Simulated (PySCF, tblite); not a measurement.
**C₄H₁₂AlN: geometry, infrared bands and NMR shifts**

What infrared bands and NMR shifts should C₄H₁₂AlN (`C=[CH][Al@@H-]([NH3+])[CH2]C`) show?

The runs use tblite 0.8.0 and PySCF 2.14.0, with density-fitted response routines of our own; the level of theory stands in each step. All values are computed, except where a source is named. Atoms count from 0, in the outputs and in this text.

## Step 1: The starting structure

18 atoms, charge 0, multiplicity 1; geometry from: force field or distance geometry start.

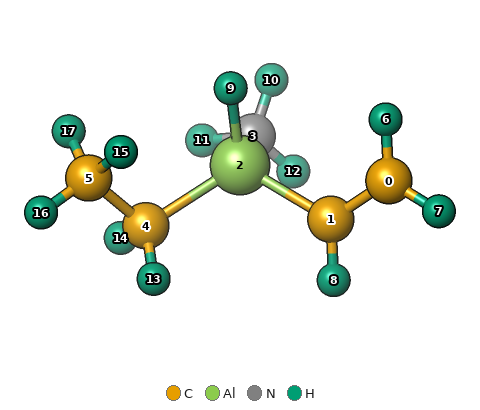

The starting geometry (carbon amber, aluminium green, nitrogen grey, hydrogen teal), atoms numbered.

## Step 2: Relaxing the molecule with GFN2-xTB

The job: settings as JSON, then the geometry in Å.

```
{"job": {"kind": "relax", "xc": "GFN2-xTB", "basis": "xTB"}, "charge": 0, "multiplicity": 1}
C      2.625400    -1.443800     0.473000
C      1.595600    -1.163400    -0.370200
Al     0.255100     0.204200     0.094000
N      0.785000     1.930000    -0.590100
C     -1.555500    -0.258100    -0.561600
C     -2.511400    -0.220500     0.626800
H      2.716900    -0.907900     1.411400
H      3.362300    -2.204200     0.205800
H      1.498000    -1.695500    -1.301800
H      0.194600     0.347500     1.675400
H      1.262600     2.500800     0.144500
H     -0.035800     2.489500    -0.921200
H      1.438000     1.771200    -1.364400
H     -1.630800    -1.261200    -0.998500
H     -1.894700     0.518200    -1.310400
H     -1.993000    -0.748700     1.467400
H     -3.469500    -0.695500     0.387800
H     -2.651600     0.843600     0.920200
```

The run is started by

```console
> OMP_NUM_THREADS=1 python probes_run.py task.json out
```

This one command runs all jobs of the session in turn.

Output:

```text
step      E/eV     max force
  0    -505.61797    2.414
  1    -505.81712    1.706
  2    -505.93628    0.919
  3    -506.01250    0.625
  4    -506.05721    0.572
  5    -506.07888    0.436
  6    -506.10122    0.342
  7    -506.11341    0.241
  8    -506.11961    0.147
  9    -506.12320    0.173
 10    -506.12803    0.185
 11    -506.13227    0.170
 12    -506.13552    0.154
 13    -506.13817    0.117
 14    -506.14127    0.131
 15    -506.14482    0.161
 16    -506.14783    0.128
 17    -506.14960    0.105
 18    -506.15063    0.079
 19    -506.15163    0.093
 20    -506.15291    0.106
 21    -506.15429    0.088
 22    -506.15553    0.086
 23    -506.15674    0.080
 24    -506.15831    0.138
 25    -506.16049    0.157
 26    -506.16318    0.140
 27    -506.16590    0.133
 28    -506.16812    0.112
 29    -506.16970    0.115
 30    -506.17078    0.086
 31    -506.17144    0.051
 32    -506.17187    0.054
 33    -506.17227    0.057
 34    -506.17277    0.070
 35    -506.17346    0.090
 36    -506.17437    0.092
 37    -506.17535    0.091
 38    -506.17624    0.093
 39    -506.17701    0.076
 40    -506.17779    0.104
 41    -506.17868    0.101
 42    -506.17960    0.092
 43    -506.18046    0.082
 44    -506.18137    0.103
 45    -506.18242    0.139
 46    -506.18344    0.132
 47    -506.18393    0.107
 48    -506.18489    0.083
 49    -506.18556    0.075
 50    -506.18674    0.109
 51    -506.18841    0.170
 52    -506.19044    0.182
 53    -506.19234    0.110
 54    -506.19417    0.095
 55    -506.19524    0.086
 56    -506.19589    0.108
 57    -506.19655    0.073
 58    -506.19710    0.039
 59    -506.19743    0.042
 60    -506.19791    0.051
 61    -506.19829    0.051
 62    -506.19868    0.037
 63    -506.19900    0.041
 64    -506.19918    0.033
 65    -506.19934    0.040
 66    -506.19948    0.033
 67    -506.19983    0.028
 68    -506.20008    0.044
 69    -506.20049    0.060
 70    -506.20091    0.072
 71    -506.20153    0.063
 72    -506.20211    0.040
 73    -506.20254    0.043
 74    -506.20289    0.051
 75    -506.20322    0.067
 76    -506.20357    0.047
 77    -506.20389    0.039
 78    -506.20409    0.039
 79    -506.20443    0.052
 80    -506.20489    0.063
 81    -506.20544    0.051
 82    -506.20588    0.040
 83    -506.20615    0.038
 84    -506.20634    0.040
 85    -506.20653    0.033
 86    -506.20669    0.046
 87    -506.20682    0.033
 88    -506.20693    0.028
 89    -506.20704    0.030
 90    -506.20716    0.023
 91    -506.20727    0.024
 92    -506.20737    0.022
 93    -506.20747    0.026
 94    -506.20756    0.027
 95    -506.20765    0.023
 96    -506.20775    0.026
 97    -506.20787    0.023
 98    -506.20800    0.024
 99    -506.20813    0.023
100    -506.20826    0.025
101    -506.20841    0.033
102    -506.20855    0.027
103    -506.20871    0.045
104    -506.20888    0.025
105    -506.20915    0.030
106    -506.20933    0.048
107    -506.20969    0.069
108    -506.21000    0.058
109    -506.21020    0.028
110    -506.21029    0.018
111    -506.21033    0.017
112    -506.21036    0.014
113    -506.21043    0.025
114    -506.21050    0.024
115    -506.21059    0.025
116    -506.21067    0.020
117    -506.21073    0.021
118    -506.21082    0.021
119    -506.21090    0.015
120    -506.21095    0.013
121    -506.21097    0.011
122    -506.21100    0.012
123    -506.21103    0.013
124    -506.21106    0.014
125    -506.21108    0.013
126    -506.21111    0.013
127    -506.21114    0.014
128    -506.21122    0.020
129    -506.21135    0.030
130    -506.21154    0.034
131    -506.21177    0.033
132    -506.21203    0.039
133    -506.21234    0.043
134    -506.21274    0.047
135    -506.21316    0.045
136    -506.21342    0.042
137    -506.21354    0.037
138    -506.21362    0.032
139    -506.21375    0.039
140    -506.21395    0.035
141    -506.21429    0.038
142    -506.21451    0.038
143    -506.21490    0.039
144    -506.21540    0.042
145    -506.21591    0.043
146    -506.21611    0.061
147    -506.21641    0.057
148    -506.21667    0.047
149    -506.21693    0.040
150    -506.21714    0.033
151    -506.21738    0.037
152    -506.21755    0.032
153    -506.21768    0.025
154    -506.21776    0.017
155    -506.21782    0.018
156    -506.21787    0.014
157    -506.21791    0.015
158    -506.21795    0.016
159    -506.21800    0.016
160    -506.21807    0.021
161    -506.21817    0.023
162    -506.21829    0.025
163    -506.21842    0.029
164    -506.21854    0.030
165    -506.21869    0.027
166    -506.21884    0.028
167    -506.21903    0.031
168    -506.21916    0.028
169    -506.21928    0.023
170    -506.21935    0.021
171    -506.21938    0.016
172    -506.21941    0.012
173    -506.21943    0.012
174    -506.21945    0.008
```

The steps of the relaxation: (not every step is listed)

```
step  energy from step 0 (eV)  largest force (eV/Å)
   0                   0.0000                2.4138
   1                  -0.1991                1.7062
   2                  -0.3183                0.9187
   3                  -0.3945                0.6249
   4                  -0.4392                0.5720
   5                  -0.4609                0.4363
   6                  -0.4832                0.3422
   7                  -0.4954                0.2408
   8                  -0.5016                0.1471
  24                  -0.5403                0.1384
  40                  -0.5598                0.1041
  56                  -0.5779                0.1077
  72                  -0.5841                0.0397
  88                  -0.5890                0.0281
 104                  -0.5909                0.0253
 120                  -0.5930                0.0132
 136                  -0.5954                0.0422
 152                  -0.5996                0.0323
 168                  -0.6012                0.0277
 169                  -0.6013                0.0231
 170                  -0.6014                0.0206
 171                  -0.6014                0.0164
 172                  -0.6014                0.0120
 173                  -0.6015                0.0124
 174                  -0.6015                0.0079
```

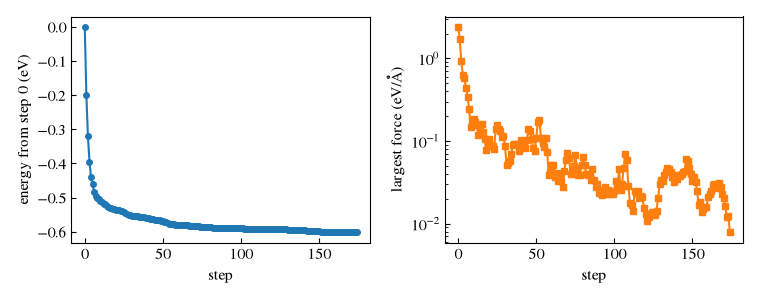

Energy and largest force along the relaxation.

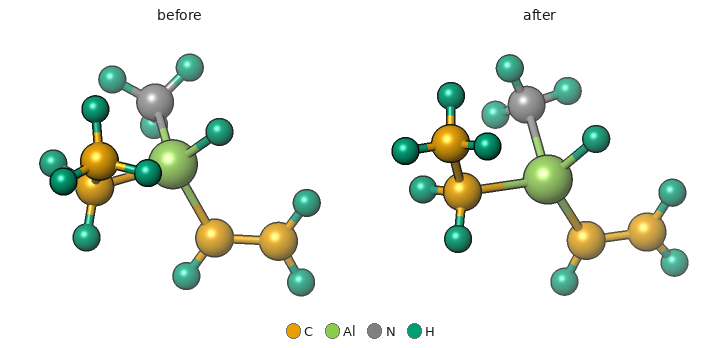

The geometry before (left) and after (right).

Distances of close pairs at the start and the end, largest changes first:

```
  bond  before (Å)  after (Å)  change (Å)
Al2–N3       1.931      2.098      +0.167
Al2–C4       1.980      2.016      +0.036
N3–H11       1.047      1.016      -0.031
C5–H15       1.120      1.089      -0.031
N3–H10       1.046      1.016      -0.030
C4–H14       1.131      1.102      -0.029
 C0–C1       1.360      1.334      -0.027
C1–Al2       1.970      1.995      +0.024
```

The final coordinates are the input of the step that follows.

## Step 3: Vibrational analysis with GFN2-xTB

The job: settings as JSON, then the geometry in Å.

```
{"job": {"kind": "ir", "xc": "GFN2-xTB", "basis": "xTB"}, "charge": 0, "multiplicity": 1}
C      2.928879    -1.203538     0.277710
C      1.823067    -1.234128    -0.467107
Al     0.228235    -0.286596     0.266446
N      0.632724     1.684895    -0.324772
C     -1.627230    -0.483245    -0.498138
C     -2.677197     0.166898     0.419195
H      2.948144    -0.649826     1.209192
H      3.853553    -1.712908     0.029189
H      1.884204    -1.830879    -1.380646
H      0.333304     0.083419     1.786139
H      1.526366     1.942004     0.083590
H     -0.079904     2.296551     0.062479
H      0.679900     1.834932    -1.328636
H     -1.901599    -1.542265    -0.616128
H     -1.746984    -0.061331    -1.508706
H     -2.622907    -0.265062     1.417607
H     -3.692392     0.028889     0.042666
H     -2.498923     1.238507     0.518265
```

Output:

```text
mode    cm-1     km/mol
  1      10.3      0.81
  2      22.9      2.79
  3      67.6      1.89
  4      94.5      6.21
  5     104.3      5.74
  6     119.7      1.34
  7     144.8      0.81
  8     170.4      4.39
  9     191.0      1.80
 10     303.4     16.83
 11     321.3     10.93
 12     347.0     28.60
 13     393.9     51.66
 14     507.8      5.68
 15     555.4     91.33
 16     593.1     15.37
 17     635.8    359.27
 18     680.9    556.67
 19     906.9      1.38
 20     915.9     21.17
 21     964.3     28.18
 22     970.3     13.38
 23    1030.7     11.51
 24    1059.5      8.35
 25    1199.2    268.79
 26    1230.2      3.17
 27    1250.5      7.82
 28    1265.9      6.00
 29    1407.5      1.18
 30    1414.8      0.63
 31    1484.9     21.53
 32    1491.0     19.29
 33    1493.3     35.31
 34    1509.4      0.79
 35    1510.4      1.55
 36    1617.4     25.46
 37    1665.9    324.10
 38    2841.2     88.54
 39    2875.8     51.57
 40    2918.8    100.60
 41    2967.6     93.64
 42    2981.6     74.17
 43    3005.5    122.31
 44    3007.7     27.51
 45    3015.3     61.84
 46    3389.3     32.49
 47    3402.1      7.02
 48    3404.8      7.83
```

The strongest bands and the atoms that carry them (share of the mass-weighted mode):

| cm⁻¹ | km/mol | atoms |
| --- | --- | --- |
| 555 | 91.3 | C4 23 %, Al2 22 %, C1 18 %, H14 16 % |
| 636 | 359.3 | H9 60 %, Al2 13 % |
| 681 | 556.7 | H9 44 %, Al2 38 % |
| 1199 | 268.8 | H10 28 %, H11 28 %, H12 28 %, N3 16 % |
| 1666 | 324.1 | H9 96 % |
| 2919 | 100.6 | H8 91 % |
| 2968 | 93.6 | H16 74 %, H17 17 % |
| 3006 | 122.3 | H7 89 % |

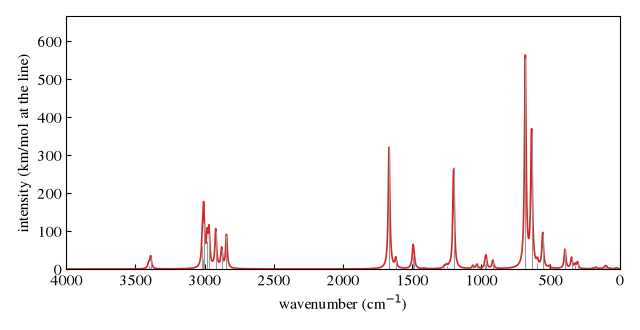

The infrared spectrum from these modes, unscaled. Lines are broadened to a width of 14 cm⁻¹ (Lorentzian).

## Step 4: Nuclear shieldings: PBE0/pcSseg-1

Same as in step 3 but for these lines:

```diff
@@ -1,2 +1,2 @@
-{"job": {"kind": "ir", "xc": "GFN2-xTB", "basis": "xTB"}, "charge": 0, "multiplicity": 1}
+{"job": {"kind": "nmr", "xc": "PBE0", "basis": "pcSseg-1"}, "charge": 0, "multiplicity": 1}
 C      2.928879    -1.203538     0.277710
```

With the program's defaults for keys left out, this is: GIAO PBE0/pcSseg-1 NMR shielding, non-relativistic, gas phase.

Output:

```text
coarse grid: 14472 points
cycle   1  E = -456.2960411917  dE =  1.543e-01  |g| = 5.517e-01  |ddm| = 3.516e+00
cycle   2  E = -456.2748759167  dE =  2.117e-02  |g| = 6.327e-01  |ddm| = 1.096e+00
cycle   3  E = -456.3806777275  dE = -1.058e-01  |g| = 6.333e-02  |ddm| = 6.183e-01
cycle   4  E = -456.3813382482  dE = -6.605e-04  |g| = 4.040e-02  |ddm| = 7.683e-02
cycle   5  E = -456.3817507901  dE = -4.125e-04  |g| = 7.484e-03  |ddm| = 3.404e-02
cycle   6  E = -456.3817640483  dE = -1.326e-05  |g| = 2.652e-03  |ddm| = 8.363e-03
cycle   7  E = -456.3817658967  dE = -1.848e-06  |g| = 3.368e-04  |ddm| = 2.532e-03
final grid: 132184 points
cycle   8  E = -456.4138822576  dE = -2.889e-05  |g| = 8.944e-03  |ddm| = 2.164e-02
cycle   9  E = -456.4138747136  dE =  7.544e-06  |g| = 1.071e-02  |ddm| = 1.568e-02
cycle  10  E = -456.4139018882  dE = -2.717e-05  |g| = 5.348e-04  |ddm| = 8.286e-03
cycle  11  E = -456.4139019437  dE = -5.552e-08  |g| = 2.016e-04  |ddm| = 5.506e-04
cycle  12  E = -456.4139019529  dE = -9.162e-09  |g| = 5.839e-05  |ddm| = 1.944e-04
cycle  13  E = -456.4139019536  dE = -6.529e-10  |g| = 3.013e-05  |ddm| = 7.319e-05
converged SCF energy = -456.4139019536

GIAO shielding tensors (ppm)
atom      isotropic    diamagn.    paramagn.     s11        s22        s33       span
  0 C       39.645     254.303    -214.658    -91.997     51.640    159.292    251.288
  1 C       27.659     258.834    -231.175   -106.462      4.673    184.767    291.229
  2 Al     405.398     798.142    -392.744    341.663    409.397    465.136    123.473
  3 N      233.038     318.269     -85.231    218.658    235.895    244.562     25.904
  4 C      183.725     251.258     -67.533    174.529    186.121    190.526     15.997
  5 C      172.667     245.930     -73.264    165.712    168.207    184.080     18.368
  6 H       25.366      32.621      -7.254     21.493     24.530     30.075      8.582
  7 H       24.940      28.276      -3.337     21.729     24.465     28.625      6.896
  8 H       24.644      31.479      -6.835     20.605     25.940     27.386      6.781
  9 H       27.681      32.617      -4.936     25.515     25.963     31.565      6.050
 10 H       29.822      30.897      -1.074     23.907     25.927     39.633     15.725
 11 H       29.627      31.367      -1.740     23.352     26.563     38.965     15.614
 12 H       30.018      31.133      -1.115     24.755     25.582     39.717     14.962
 13 H       31.303      31.869      -0.566     26.382     29.806     37.721     11.339
 14 H       31.750      32.997      -1.247     28.048     29.846     37.355      9.306
 15 H       30.447      29.940       0.507     26.120     28.638     36.581     10.461
 16 H       30.108      28.038       2.070     24.851     27.831     37.642     12.791
 17 H       31.063      31.119      -0.056     26.299     30.508     36.384     10.085
```

Wall time 42 s (1 thread of Arm Neoverse N1, shared host); peak memory 0.76 GiB.

Shifts follow as δ = σ(reference) − σ, with reference shieldings (ppm) from runs at the same level and on the same kind of geometry: ¹H TMS 31.72, ¹³C TMS 186.9, ¹⁵N NH3 267.7, ²⁷Al AlH4- 490.0. The references are single molecules in the gas phase, so shifts against H2O, NH3, PH3, H3PO4 or CFCl3 are not on the usual liquid scales and can be off by tens of ppm. Shifts against hydride references such as AlH4− lie on their own scale. Atoms listed in one row are averaged.

| atoms | environment | σ (ppm) | δ (ppm) |
| --- | --- | --- | --- |
| C1 | alkene CH | 27.7 | 159.3 |
| C0 | terminal =CH2 carbon | 39.6 | 147.3 |
| C5 | methyl carbon | 172.7 | 14.3 |
| C4 | sp3 CH2 bonded to Al | 183.7 | 3.2 |
| H8 | hydrogen on an alkene CH | 24.64 | 7.07 |
| H7 | hydrogen on a terminal =CH2 carbon | 24.94 | 6.78 |
| H6 | hydrogen on a terminal =CH2 carbon | 25.37 | 6.35 |
| H9 | hydrogen on an aluminium bonded to 2 C, N | 27.68 | 4.04 |
| H10, H11, H12 | hydrogen on a donor nitrogen of a Lewis adduct | 29.82 | 1.89 |
| H15, H16, H17 | hydrogen on a methyl carbon | 30.54 | 1.18 |
| H13 | hydrogen on an sp3 CH2 bonded to Al | 31.30 | 0.41 |
| H14 | hydrogen on an sp3 CH2 bonded to Al | 31.75 | -0.03 |
| Al2 | aluminium bonded to 2 C, N, H | 405.4 | 84.6 |
| N3 | donor nitrogen of a Lewis adduct | 233.0 | 34.7 |

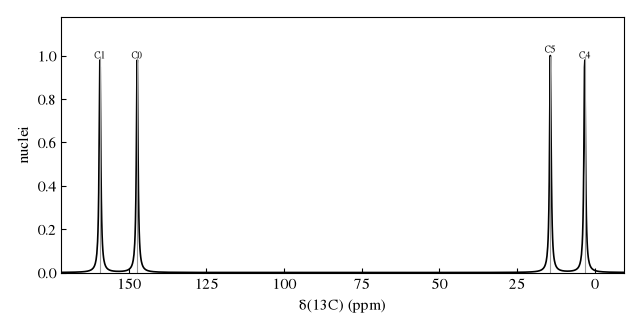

¹³C lines at the computed shifts, without couplings. Lines are broadened to a width of 0.62 ppm (Lorentzian).

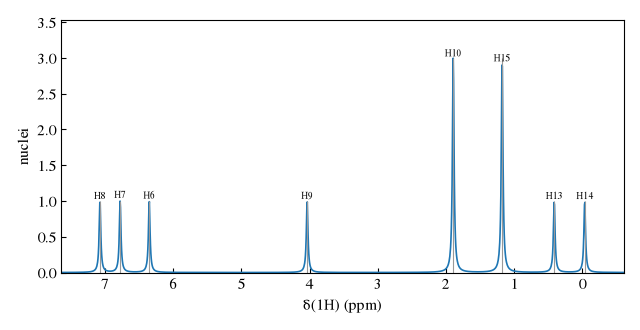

¹H lines at the computed shifts, without couplings. Lines are broadened to a width of 0.03 ppm (Lorentzian).

The run also stored atomic charges by several schemes (e):

```
atoms  Mulliken    IAO  Hirshfeld  ESP fit
   C0     -0.20  -0.29      -0.11    -0.20
   C1     -0.53  -0.48      -0.21    -0.53
  Al2      0.92   0.76       0.39     0.72
   N3     -0.48  -0.61      -0.16    -0.80
   C4     -0.66  -0.61      -0.23    -0.30
   C5     -0.28  -0.40      -0.13     0.15
```

Hirshfeld charges:

C0 -0.11; C1 -0.21; Al2 0.39; N3 -0.16; C4 -0.23; C5 -0.13; H6 0.03; H7 0.03; H8 0.02; H9 -0.20; H10 0.15; H11 0.15; H12 0.16; H13 0.02; H14 0.01; H15 0.03; H16 0.03; H17 0.02

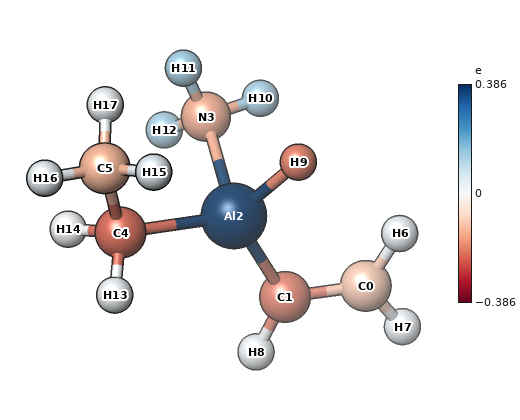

Hirshfeld charges, as colours on the atoms.

Mayer bond orders: C0–C1 1.96, C1–Al2 0.78, Al2–N3 0.34, Al2–C4 0.79, C4–C5 1.04.

## Step 5: Summary of results

```
                                                              quantity                                                value
                             strongest single infrared mode (GFN2-xTB)                                 681 cm⁻¹, 557 km/mol
                                          zero-point energy (GFN2-xTB)                                        90.7 kcal/mol
                                ¹³C shifts against TMS (PBE0/pcSseg-1)                          159.3, 147.3, 14.3, 3.2 ppm
¹H shifts against TMS (PBE0/pcSseg-1, means over atoms taken as alike)  7.07, 6.78, 6.35, 4.04, 1.89, 1.18, 0.41, -0.03 ppm
                             ²⁷Al shifts against AlH4- (PBE0/pcSseg-1)                                             84.6 ppm
                                ¹⁵N shifts against NH3 (PBE0/pcSseg-1)                                             34.7 ppm
```

What this shows: The optimisation took 174 steps and gained 0.601 eV; among the close pairs (by a distance rule), Al2–N3 changed most, from 1.931 to 2.098 Å. All 48 modes are real, so the xTB geometry is a minimum. The strongest single mode, at 681 cm⁻¹, moves mainly H9 and Al2. Unscaled tight-binding wavenumbers are off by several per cent, some by more. Its intensities can rank the bands wrongly. C1 (alkene CH) lies farthest downfield among carbon, at 159.3 ppm; the olefinic region. H8 (hydrogen on an alkene CH) lies farthest downfield among hydrogen, at 7.07 ppm; olefinic region. At PBE0/pcSseg-1: The largest span, 291 ppm, is at C1, where the paramagnetic term is -231 ppm.
